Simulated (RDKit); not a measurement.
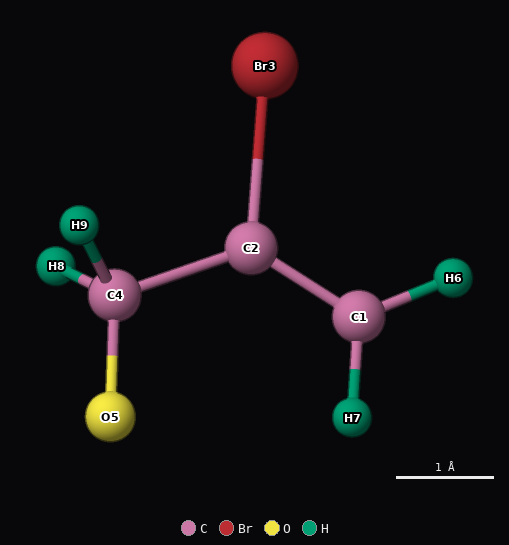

*The input geometry (ball-and-stick view, seen at a tilt; atoms are numbered from 1 in the order of the input).*

Bond lengths as drawn: Br–C 1.95 Å, C–C 1.32 to 1.53 Å, C–H 1.08 to 1.15 Å and C–O 1.29 Å.

**Geometry relaxation, with input and output: C₃H₄BrO (charge −1)**

The run: geometry relaxation of C₃H₄BrO, charge −1. Method and program: MMFF94 (RDKit 2026.09.1).

The geometry comes from this level: GFN2-xTB.

**The program's output**
```
perceived SMILES: C=C(Br)C[O-]
start   E = 15.17379 kcal/mol
   20   E = 11.81161 kcal/mol
   40   E = 11.80965 kcal/mol
   60   E = 11.80963 kcal/mol
   80   E = 11.80963 kcal/mol
  100   E = 11.80963 kcal/mol
converged
C     -0.26958     1.27231     0.61508
C      0.32863     0.11619     0.27820
Br     1.99648    -0.30527     1.06666
C     -0.17389    -0.95992    -0.70120
O     -1.34354    -0.61180    -1.22179
H      0.16973     1.96530     1.31852
H     -1.22616     1.53362     0.17495
H     -0.14330    -1.89999    -0.12496
H      0.66162    -1.11043    -1.40547
energy gained 3.3642 kcal/mol
```

**Trajectory as extended XYZ (Å, eV, eV/Å), 5 frames, from step=20 to step=100**
```
9
Properties=species:S:1:pos:R:3 step=20 energy=0.51220
C    -0.2700    1.2722    0.6150
C     0.3283    0.1158    0.2788
Br    1.9983   -0.3052    1.0649
C    -0.1744   -0.9600   -0.7007
O    -1.3416   -0.6103   -1.2259
H     0.1701    1.9651    1.3180
H    -1.2279    1.5331    0.1769
H    -0.1439   -1.8993   -0.1231
H     0.6611   -1.1114   -1.4038
9
Properties=species:S:1:pos:R:3 step=40 energy=0.51211
C    -0.2697    1.2722    0.6154
C     0.3287    0.1163    0.2780
Br    1.9970   -0.3048    1.0657
C    -0.1738   -0.9599   -0.7012
O    -1.3428   -0.6112   -1.2228
H     0.1696    1.9652    1.3187
H    -1.2266    1.5333    0.1756
H    -0.1444   -1.8998   -0.1245
H     0.6620   -1.1115   -1.4049
9
Properties=species:S:1:pos:R:3 step=60 energy=0.51211
C    -0.2696    1.2723    0.6151
C     0.3286    0.1162    0.2782
Br    1.9966   -0.3052    1.0665
C    -0.1739   -0.9599   -0.7012
O    -1.3434   -0.6117   -1.2220
H     0.1697    1.9653    1.3185
H    -1.2262    1.5335    0.1751
H    -0.1435   -1.8999   -0.1249
H     0.6617   -1.1106   -1.4054
9
Properties=species:S:1:pos:R:3 step=80 energy=0.51211
C    -0.2696    1.2723    0.6151
C     0.3286    0.1162    0.2782
Br    1.9965   -0.3053    1.0667
C    -0.1739   -0.9599   -0.7012
O    -1.3435   -0.6118   -1.2218
H     0.1697    1.9653    1.3185
H    -1.2262    1.5336    0.1749
H    -0.1433   -1.9000   -0.1250
H     0.6616   -1.1104   -1.4055
9
Properties=species:S:1:pos:R:3 step=100 energy=0.51211
C    -0.2696    1.2723    0.6151
C     0.3286    0.1162    0.2782
Br    1.9965   -0.3053    1.0667
C    -0.1739   -0.9599   -0.7012
O    -1.3435   -0.6118   -1.2218
H     0.1697    1.9653    1.3185
H    -1.2262    1.5336    0.1749
H    -0.1433   -1.9000   -0.1250
H     0.6616   -1.1104   -1.4055
```

This output came from the following input.

**The input (job.py)**
```python
import json
import numpy as np
from rdkit import Chem
from rdkit.Chem import AllChem
from rdkit.Chem import rdDetermineBonds

molecule = Chem.MolFromXYZFile("mol.xyz")
rdDetermineBonds.DetermineBonds(molecule, charge=-1)
print("perceived SMILES:", Chem.MolToSmiles(Chem.RemoveHs(molecule)))
symbols = [a.GetSymbol() for a in molecule.GetAtoms()]
start = molecule.GetConformer().GetPositions().copy()

props = AllChem.MMFFGetMoleculeProperties(molecule, mmffVariant="MMFF94")
ff = AllChem.MMFFGetMoleculeForceField(molecule, props)
e0 = ff.CalcEnergy()
print(f"start   E = {e0:.5f} kcal/mol")
path, flag, n = [], 1, 0
while flag and n < 2000:
    flag = ff.Minimize(maxIts=20, forceTol=0.0001)
    n += 20
    path.append((n, ff.CalcEnergy(), molecule.GetConformer().GetPositions().tolist()))
    print(f"{n:5d}   E = {path[-1][1]:.5f} kcal/mol")
print("converged" if flag == 0 else "iteration limit reached")
final = molecule.GetConformer().GetPositions()
for a, p in zip(symbols, final):
    print(f"{a:<2} {p[0]:11.5f} {p[1]:11.5f} {p[2]:11.5f}")
print(f"energy gained {e0 - path[-1][1]:.4f} kcal/mol")
json.dump(dict(symbols=symbols, start=start.tolist(), start_energy=e0, energy=path[-1][1], final=final.tolist(), path=path, success=flag == 0), open("results.json", "w"))
```

**File mol.xyz**
```
9

C     -0.257710     1.252140     0.614600
C      0.322220     0.117570     0.274730
Br     2.042280    -0.290600     1.093970
C     -0.200140    -0.933430    -0.701750
O     -1.337760    -0.615520    -1.228000
H      0.161120     1.960110     1.314010
H     -1.204490     1.488410     0.160710
H     -0.189820    -1.901520    -0.089990
H      0.664300    -1.077160    -1.438290
```

Run as:
```bash
python job.py
```

**Summary**

- outcome: converged
- total energy: 0.018820 hartree
- hardware: 1 thread of Arm Neoverse V2, 24 GiB of memory available, shared host
- peak memory: 0.074 GiB

The RDKit run behind this (9 atoms in its input) took 0.16 s of wall time on one thread of Arm Neoverse V2. The machine was shared with other jobs, which can slow a run.
